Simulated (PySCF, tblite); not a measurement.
# C3H10AlBO2, a fragment of a glass network (2-ring): NMR shifts, core binding energies and electronic excitations, part 2 of 2

tblite 0.8.0 and PySCF 2.14.0. Atoms count from 0, parts from 1.

## 5. Core holes by ΔSCF: SCAN, X2C

The job: settings as JSON, then the geometry in Å.

```
{"job": {"kind": "xps", "holes": 5}, "charge": 0, "multiplicity": 1}
C      0.266238    -0.265822     2.995695
B      0.251851    -0.076070     1.440989
O      1.157632     0.409125     0.609445
Al     0.189640     0.194225    -0.925998
C     -0.640310     1.811719    -1.644627
C      0.672132    -1.338244    -2.039018
O     -0.899325    -0.458084     0.647545
H      0.049162    -1.308962     3.278276
H      1.242280     0.012228     3.415191
H     -0.504080     0.361219     3.475047
H      0.051010     2.345003    -2.319786
H     -0.932012     2.522141    -0.854232
H     -1.541435     1.583844    -2.239452
H      1.000753    -2.205199    -1.443108
H     -0.171381    -1.666573    -2.670236
H      1.497766    -1.088107    -2.727275
H     -1.699889    -0.832617     1.021814
```

Method: delta-SCF UKS SCAN, pcX-2 on the ionised atom, pcseg-1 elsewhere, spin-free X2C.

Output:

```text
ground state, core basis on atom 0 (C), 183 functions
  cycle   1  E = -538.35271783  |g| = 1.09e+00
  cycle   2  E = -537.86483378  |g| = 1.84e+00
  cycle   3  E = -538.58048295  |g| = 4.03e-01
  cycle   4  E = -538.61514412  |g| = 5.54e-02
  cycle   5  E = -538.61539056  |g| = 4.36e-02
  cycle   6  E = -538.61577293  |g| = 5.91e-03
  cycle   7  E = -538.61578091  |g| = 2.03e-03
  cycle   8  E = -538.61578169  |g| = 3.77e-04
  E(ground) = -538.66302566 Eh
hole in C 1s of atom 0
  cycle   1  E = -527.38759452  |g| = 1.50e+00
  cycle   2  E = -525.31546253  |g| = 2.16e+00
  cycle   3  E = -527.75573750  |g| = 5.74e-01
  cycle   4  E = -527.90170513  |g| = 2.98e-01
  cycle   5  E = -527.93373842  |g| = 1.45e-01
  cycle   6  E = -527.93992427  |g| = 6.75e-02
  cycle   7  E = -527.94176741  |g| = 1.33e-02
  cycle   8  E = -527.94182979  |g| = 7.00e-03
  cycle   9  E = -527.94184926  |g| = 2.00e-03
  cycle  10  E = -527.94185226  |g| = 7.88e-04
  cycle  11  E = -527.94185220  |g| = 1.76e-04
  E(ion) = -527.98747033 Eh   <S^2> = 0.7659   hole on atom = 1.000   binding energy = 290.497 eV
ground state, core basis on atom 1 (B), 183 functions
  cycle   1  E = -538.61465965  |g| = 5.49e-02
  cycle   2  E = -538.61438733  |g| = 5.07e-02
  cycle   3  E = -538.61478133  |g| = 2.74e-02
  cycle   4  E = -538.61491133  |g| = 9.26e-03
  cycle   5  E = -538.61492866  |g| = 1.69e-03
  cycle   6  E = -538.61492930  |g| = 3.45e-04
  E(ground) = -538.66343909 Eh
hole in B 1s of atom 1
  cycle   1  E = -530.96803682  |g| = 1.18e+00
  cycle   2  E = -529.16351640  |g| = 1.95e+00
  cycle   3  E = -531.19611832  |g| = 5.30e-01
  cycle   4  E = -531.33786160  |g| = 2.29e-01
  cycle   5  E = -531.35029042  |g| = 1.80e-01
  cycle   6  E = -531.36164689  |g| = 6.84e-02
  cycle   7  E = -531.36362133  |g| = 1.95e-02
  cycle   8  E = -531.36385812  |g| = 1.08e-02
  cycle   9  E = -531.36393248  |g| = 5.10e-03
  cycle  10  E = -531.36395274  |g| = 4.11e-03
  cycle  11  E = -531.36396802  |g| = 1.27e-03
  cycle  12  E = -531.36396929  |g| = 4.23e-04
  E(ion) = -531.41261427 Eh   <S^2> = 0.8259   hole on atom = 1.000   binding energy = 197.305 eV
ground state, core basis on atom 2 (O), 183 functions
  cycle   1  E = -538.64754218  |g| = 1.12e-01
  cycle   2  E = -538.64472552  |g| = 1.42e-01
  cycle   3  E = -538.64778050  |g| = 5.37e-02
  cycle   4  E = -538.64828152  |g| = 7.96e-03
  cycle   5  E = -538.64829363  |g| = 1.52e-03
  cycle   6  E = -538.64829434  |g| = 2.50e-04
  E(ground) = -538.69242942 Eh
hole in O 1s of atom 2
  cycle   1  E = -518.08039806  |g| = 2.23e+00
  cycle   2  E = -517.69627734  |g| = 2.16e+00
  cycle   3  E = -518.85783411  |g| = 4.06e-01
  cycle   4  E = -518.88227478  |g| = 2.60e-01
  cycle   5  E = -518.90823385  |g| = 5.81e-02
  cycle   6  E = -518.90920790  |g| = 2.41e-02
  cycle   7  E = -518.90950881  |g| = 4.27e-03
  cycle   8  E = -518.90951758  |g| = 1.55e-03
  cycle   9  E = -518.90951764  |g| = 6.22e-04
  cycle  10  E = -518.90951840  |g| = 2.07e-04
  E(ion) = -518.95395029 Eh   <S^2> = 0.7620   hole on atom = 1.000   binding energy = 537.111 eV
ground state, core basis on atom 3 (Al), 194 functions
  cycle   1  E = -538.69093233  |g| = 2.60e-01
  cycle   2  E = -538.68538582  |g| = 2.02e-01
  cycle   3  E = -538.68725991  |g| = 1.70e-01
  cycle   4  E = -538.69284343  |g| = 1.95e-02
  cycle   5  E = -538.69289730  |g| = 5.56e-03
  cycle   6  E = -538.69290431  |g| = 7.49e-04
  cycle   7  E = -538.69290266  |g| = 2.65e-04
  E(ground) = -538.70338451 Eh
hole in Al 2p of atom 3
  cycle   1  E = -535.46892839  |g| = 1.08e+00
  cycle   2  E = -535.45788262  |g| = 9.13e-01
  cycle   3  E = -535.72163096  |g| = 2.12e-01
  cycle   4  E = -535.74251291  |g| = 9.12e-02
  cycle   5  E = -535.74400037  |g| = 6.28e-02
  cycle   6  E = -535.74559652  |g| = 1.38e-02
  cycle   7  E = -535.74567155  |g| = 5.24e-03
  cycle   8  E = -535.74568011  |g| = 1.71e-03
  cycle   9  E = -535.74568285  |g| = 2.81e-04
  E(ion) = -535.76306486 Eh   <S^2> = 0.7511   hole on atom = 1.003   binding energy = 80.010 eV
  2p3/2 = 79.605 eV   2p1/2 = 80.133 eV
ground state, core basis on atom 6 (O), 183 functions
  cycle   1  E = -538.64694942  |g| = 1.02e-01
  cycle   2  E = -538.64602977  |g| = 8.84e-02
  cycle   3  E = -538.64681125  |g| = 5.59e-02
  cycle   4  E = -538.64731453  |g| = 1.17e-02
  cycle   5  E = -538.64734233  |g| = 1.04e-03
  cycle   6  E = -538.64734343  |g| = 2.26e-04
  E(ground) = -538.69123228 Eh
hole in O 1s of atom 6
  cycle   1  E = -517.98992092  |g| = 2.22e+00
  cycle   2  E = -515.78160745  |g| = 2.64e+00
  cycle   3  E = -518.44391673  |g| = 8.66e-01
  cycle   4  E = -518.71179092  |g| = 4.74e-01
  cycle   5  E = -518.77878513  |g| = 2.50e-01
  cycle   6  E = -518.80069242  |g| = 7.63e-02
  cycle   7  E = -518.80354955  |g| = 1.25e-02
  cycle   8  E = -518.80363199  |g| = 2.99e-03
  cycle   9  E = -518.80363649  |g| = 1.17e-03
  cycle  10  E = -518.80363655  |g| = 4.29e-04
  E(ion) = -518.84912506 Eh   <S^2> = 0.7612   hole on atom = 1.000   binding energy = 539.931 eV
```

Run time: 77 s. Hardware: 1 thread of Intel Xeon Platinum 8259CL at 2.50GHz, shared host; peak memory 0.78 GiB.

The holes in one table. −ε is the ground-state orbital energy:

| hole | stands for | environment | ΔSCF (eV; 2p as the shell's mean) | −ε (eV) | ⟨S²⟩ |
| --- | --- | --- | --- | --- | --- |
| C1s on C0 | C0 | methyl carbon bonded to B | 290.50 | 273.2 | 0.766 |
| B1s on B1 | B1 |  | 197.30 | 181.2 | 0.826 |
| O1s on O2 | O2 | oxygen bonded to Al, B, in a 4-membered ring | 537.11 | 515.6 | 0.762 |
| Al2p on Al3 | Al3 |  | 79.78 | 70.0 | 0.751 |
| O1s on O6 | O6 | donor oxygen of a Lewis adduct | 539.93 | 518.1 | 0.761 |

With the spin-orbit splitting: Al3 2p3/2 79.60, 2p1/2 80.13 eV. The table gives each 2p level as the mean over the whole 2p shell (two parts 2p3/2, one part 2p1/2), which differs a little from the single hole in the log.

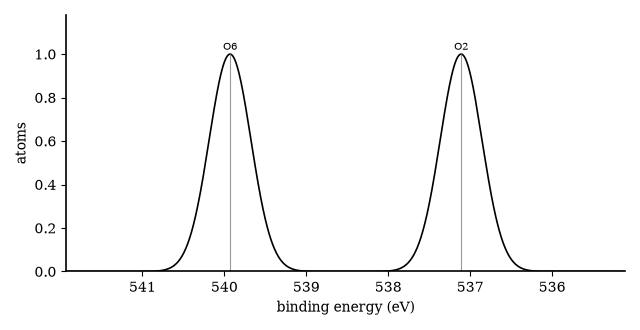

The O1s photoelectron lines, weighted by the number of atoms. Lines are broadened to a width of 0.60 eV (Gaussian).

## 6. Excited states and response: CAM-B3LYP/def2-SVPD

Settings changed since step 5:

```diff
@@ -1,2 +1,2 @@
-{"job": {"kind": "xps", "holes": 5}, "charge": 0, "multiplicity": 1}
+{"job": {"kind": "uv", "xc": "CAM-B3LYP", "basis": "def2-SVPD", "nstates": 6, "ntriplets": 2, "ip": true}, "charge": 0, "multiplicity": 1}
 C      0.266238    -0.265822     2.995695
```

Method: TDDFT CAM-B3LYP/def2-SVPD, vertical, gas phase, core orbitals frozen in the response.

Output:

```text
coarse grid: 14344 points
cycle   1  E = -537.5700745597  dE =  6.500e-01  |g| = 9.589e-01  |ddm| = 6.936e+00
cycle   2  E = -537.4593191661  dE =  1.108e-01  |g| = 1.261e+00  |ddm| = 3.394e+00
cycle   3  E = -537.7583539792  dE = -2.990e-01  |g| = 1.449e-01  |ddm| = 1.930e+00
cycle   4  E = -537.7622130552  dE = -3.859e-03  |g| = 5.273e-02  |ddm| = 2.555e-01
cycle   5  E = -537.7627328030  dE = -5.197e-04  |g| = 1.590e-02  |ddm| = 6.402e-02
cycle   6  E = -537.7627833003  dE = -5.050e-05  |g| = 2.456e-03  |ddm| = 1.997e-02
cycle   7  E = -537.7627849818  dE = -1.681e-06  |g| = 4.574e-04  |ddm| = 6.194e-03
final grid: 132864 points
cycle   8  E = -537.8594034173  dE = -3.976e-05  |g| = 3.840e-03  |ddm| = 8.471e-02
cycle   9  E = -537.8594042794  dE = -8.621e-07  |g| = 3.513e-03  |ddm| = 1.399e-02
cycle  10  E = -537.8594071443  dE = -2.865e-06  |g| = 4.197e-04  |ddm| = 4.605e-03
cycle  11  E = -537.8594071661  dE = -2.179e-08  |g| = 3.144e-04  |ddm| = 8.800e-04
cycle  12  E = -537.8594071845  dE = -1.837e-08  |g| = 2.980e-05  |ddm| = 4.200e-04
cycle  13  E = -537.8594071847  dE = -2.262e-10  |g| = 1.673e-05  |ddm| = 7.110e-05
converged SCF energy = -537.8594071847

Static polarisability (au): isotropic 79.990, principal 71.670 78.849 89.451

Singlet excitations
state   eV       nm        f      main configurations
  1   6.5201    190.2   0.05980   H->L 0.86
  2   6.9472    178.5   0.03823   H->L+1 0.63, H->L+5 0.14, H->L+2 0.14
  3   7.4965    165.4   0.08080   H-1->L 0.80, H->L+3 0.09
  4   7.5528    164.2   0.01068   H->L+2 0.33, H->L+5 0.25, H->L+1 0.22
  5   7.9595    155.8   0.00692   H-1->L+1 0.31, H->L+3 0.23, H->L+4 0.18
  6   8.0895    153.3   0.00382   H-1->L+3 0.33, H-1->L+4 0.30, H-2->L 0.11

Triplet excitations (Tamm-Dancoff, eV): 6.3215 6.7012
Vertical ionisation energy (delta-SCF) = 9.4983 eV
```

It took 3.1 min on 1 thread of Intel Xeon Platinum 8259CL at 2.50GHz, shared host; peak memory 1.2 GiB.

The orbitals next to the gap, with their largest atomic shares:

| orbital | eV | atoms |
| --- | --- | --- |
| HOMO−3 | -11.18 | O2 42 %, C5 9 %, C4 9 % |
| HOMO−2 | -10.75 | O2 61 %, O6 18 %, B1 10 % |
| HOMO−1 | -9.87 | O2 24 %, C5 15 %, C4 15 % |
| HOMO | -8.71 | C4 28 %, C5 28 %, Al3 18 % |
| LUMO | 0.27 | Al3 24 %, B1 21 %, O6 20 % |
| LUMO+1 | 1.10 | Al3 37 %, O6 8 %, H16 6 % |
| LUMO+2 | 1.45 | B1 22 %, O6 17 %, C0 10 % |

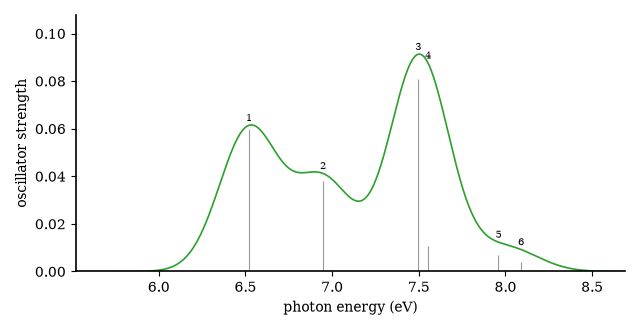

Absorption spectrum from the 6 singlet states computed; above the last one it falls off for lack of states. Lines are broadened to a width of 0.40 eV (Gaussian).

Ground-state properties from the same run:

| property | computed |
| --- | --- |
| dipole moment (D) | 3.54 |
| polarisability (Å³) | 11.85 |
| HOMO–LUMO gap (eV) | 8.97 |
| −ε(HOMO) (eV) | 8.71 |

## 7. Summary of results

The summary covers parts 1 to 2.

```
                                                              quantity                                                          value
                                  rotational constants (main isotopes)                                           3.41, 1.39, 1.22 GHz
                                ¹³C shifts against TMS (PBE0/pcSseg-1)                                         -3.3, -11.2, -11.2 ppm
¹H shifts against TMS (PBE0/pcSseg-1, means over atoms taken as alike)  3.98, 0.70, 0.33, 0.25, -0.49, -0.50, -0.64, -0.66, -0.66 ppm
                           ¹¹B shifts against BF3·OEt2 (PBE0/pcSseg-1)                                                       30.8 ppm
                                ¹⁷O shifts against H2O (PBE0/pcSseg-1)                                               211.6, 110.1 ppm
                             ²⁷Al shifts against AlH4- (PBE0/pcSseg-1)                                                      105.2 ppm
                                      O1s binding energies, SCAN/pcX-2                                        O6 539.93, O2 537.11 eV
          C1s binding energies, SCAN/pcX-2 (standing for 1 of 3 atoms)                                                   C0 290.50 eV
                                      B1s binding energies, SCAN/pcX-2                                                   B1 197.30 eV
                                     Al2p binding energies, SCAN/pcX-2                                                   Al3 79.78 eV
                                  lowest singlet (CAM-B3LYP/def2-SVPD)                                    6.52 eV (190 nm), f = 0.060
                              brightest single state of those computed                                    state 3, 7.50 eV, f = 0.081
                                                        lowest triplet                                                        6.32 eV
                                     vertical ionisation energy (ΔSCF)                                                        9.50 eV
```

What this shows: The start of the PBE0/def2-SVP relaxation was shaken at random by about 0.01 Å, so part of the energy gained, and of the first lengths quoted, undoes that. The optimisation took 30 steps and gained 0.248 eV; among the close pairs (by a distance rule), O2–Al3 changed most, from 1.753 to 1.828 Å (PBE0/def2-SVP). No frequency check was run at this level, so the end point may be a saddle. Hydrogens of an XH3 group are listed apart at this fixed geometry; free rotation makes them one line at their mean. At PBE0/pcSseg-1: The largest span, 262 ppm, is at O2, where the paramagnetic term is -272 ppm. At SCAN/pcX-2: O6 (donor oxygen of a Lewis adduct) binds its O1s electron 2.82 eV more tightly than O2 (oxygen bonded to Al, B, in a 4-membered ring). The first singlet state (HOMO→LUMO 0.86) lies at 6.52 eV and is bright; of the 6 states computed, the strongest absorption comes from state 3 at 7.50 eV. The lowest triplet lies 0.20 eV below the lowest singlet (triplets in Tamm-Dancoff, singlets in full TDDFT). The orbital energy would give 8.71 eV for ionisation, ΔSCF gives 9.50 eV. A capped cluster stands for the solid here, so long-range fields and strain are missing, and bands or shifts of the capping hydrogens have no counterpart in it.
